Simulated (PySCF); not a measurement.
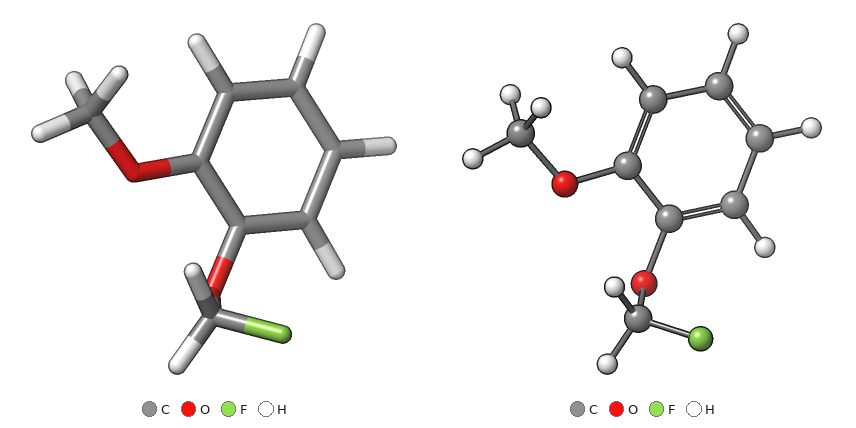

The same structure drawn twice, from different directions.

The computed structure is the end point of a PBE0-D3(BJ)/def2-SVP optimisation. No frequency run is at hand to confirm it as a minimum.

What is the molecular formula?

C8H9FO2, 20 atoms: 8 carbon, 9 hydrogen, 1 fluorine and 2 oxygen.

Give the symmetry (Schoenflies symbol).

C1.

Does it have rings?

Independent rings (smallest set): 1 of 6 members, 1 of them aromatic.

Give a SMILES string for it.

COc1ccccc1OCF

Name functional groups in it.

Among them: ether, C–F bond.

The parts below concern this one geometry. Atoms keep their numbers from picture to picture.

**Shape**

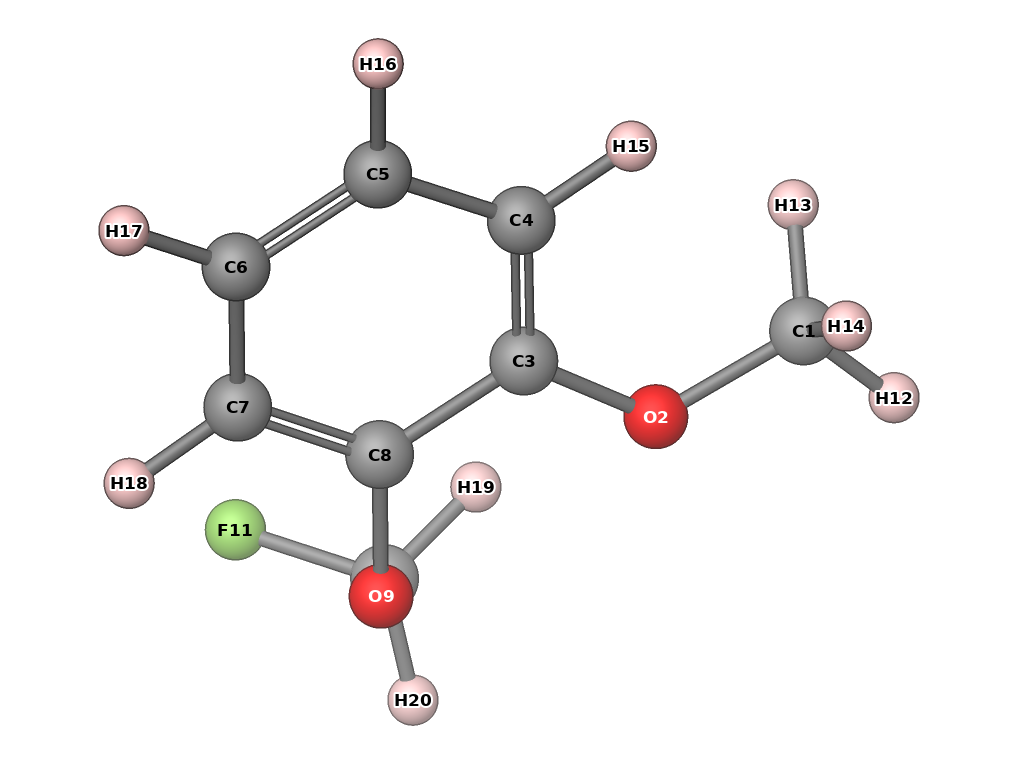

C10 lies behind O9. The molecule seen nearly along the O9–C10 bond, O9 in front. Atoms fade into the background with distance from the viewer. No frequency run is at hand to confirm it as a minimum.

What is the torsion angle C8–O9–C10–F11? The sign is positive where the front bond must turn clockwise to cover the back bond.

−74°, synclinal (gauche).

**Electronic properties**

No frequency run is at hand to confirm it as a minimum. Method: PBE0/pcSseg-1 in dimethylsulfoxide (IEF-PCM) (PySCF 2.14.0).

Estimate the HOMO–LUMO gap.

6.27 eV.

Estimate the HOMO energy (Kohn–Sham orbital).

−6.60 eV.

Give the dipole moment at this level.

4.06 D.

**Charges**

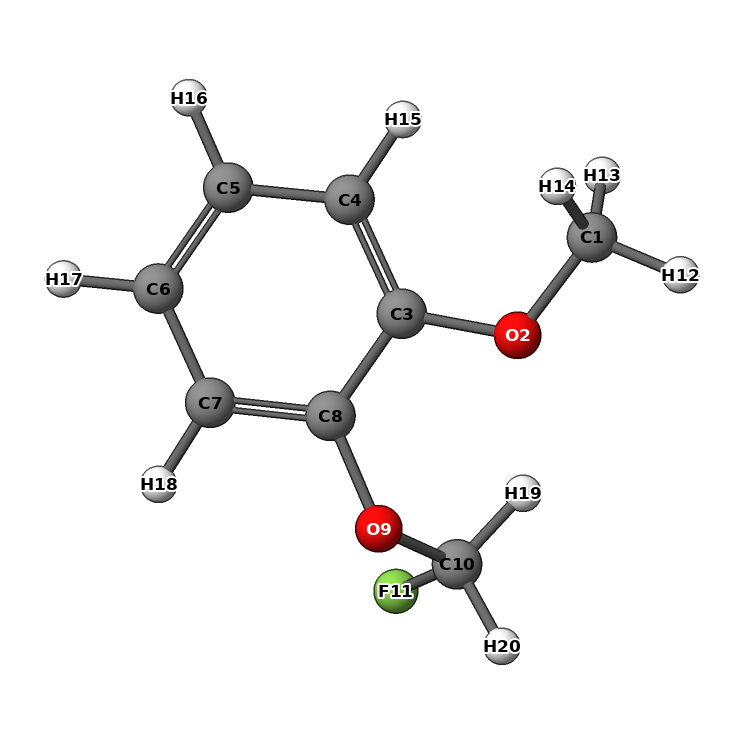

The questions are on Mulliken charges. No frequency run is at hand to confirm it as a minimum. Properties computed with PBE0/pcSseg-1 in benzene (IEF-PCM) (PySCF 2.14.0).

Which atom carries the highest charge (most positive or least negative)?

C10 (0.38 e).

And the lowest?

O2, O9 (−0.50 e).

List the Mulliken charges.

| atom | value (e) |
| --- | --- |
| C1 | −0.06 |
| O2 | −0.50 |
| C3 | 0.21 |
| C4 | −0.15 |
| C5 | −0.08 |
| C6 | −0.08 |
| C7 | −0.08 |
| C8 | 0.15 |
| O9 | −0.50 |
| C10 | 0.38 |
| F11 | −0.34 |
| H12 | 0.14 |
| H13 | 0.12 |
| H14 | 0.12 |
| H15 | 0.12 |
| H16 | 0.10 |
| H17 | 0.10 |
| H18 | 0.10 |
| H19 | 0.11 |
| H20 | 0.12 |

**NMR shielding**

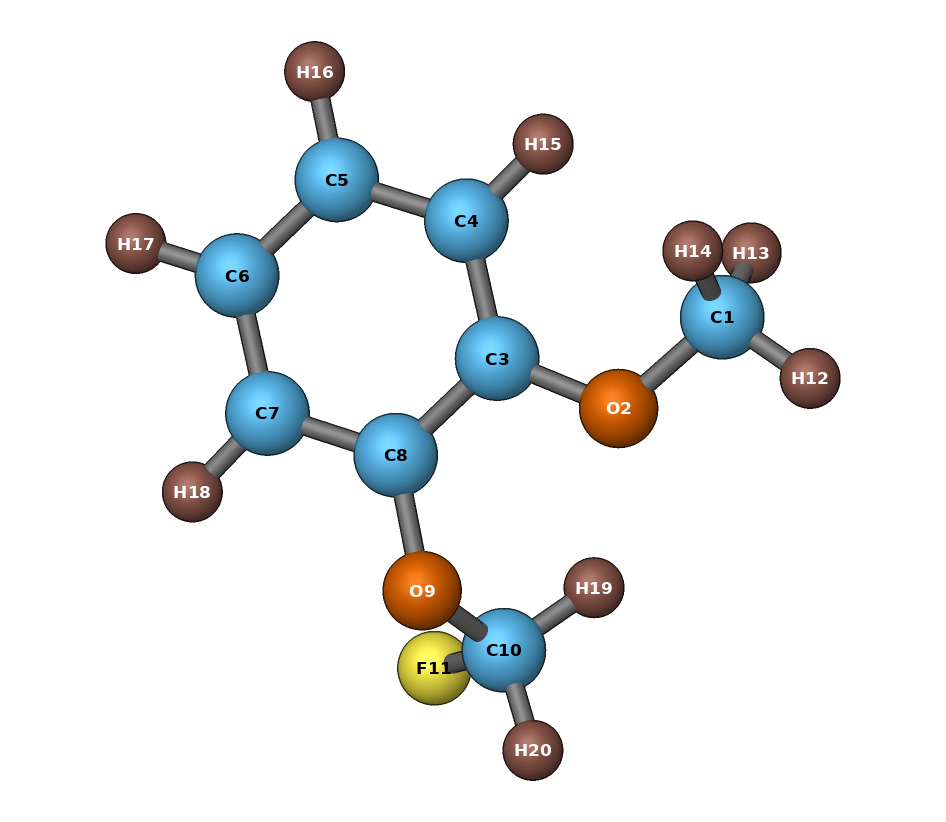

No frequency run is at hand to confirm it as a minimum. Method: GIAO PBE0/pcSseg-1 NMR shielding, non-relativistic, IEF-PCM benzene (PySCF 2.14.0). Principal shieldings σ11 ≤ σ22 ≤ σ33, span Ω = σ33 − σ11, skew κ = 3(σiso − σ22)/Ω.

Give the shielding tensors of the F atoms.

| atom | σ11 | σ22 | σ33 | σiso | Ω | κ |
| --- | --- | --- | --- | --- | --- | --- |
| F11 | 246.2 | 352.0 | 437.8 | 345.4 | 191.6 | −0.10 |

Shieldings and span in ppm.

Mulliken values depend strongly on the basis set and can even reverse the polarity of a bond.

Wall-clock times with 20 atoms in the input: PBE0/pcSseg-1 NMR shielding (2 runs), 1.9 to 2.1 min each; PBE0-D3(BJ)/def2-SVP geometry optimisation, 5.6 min. They ran on one thread (processor not recorded). The times give a sense of scale, and aren't a controlled comparison.
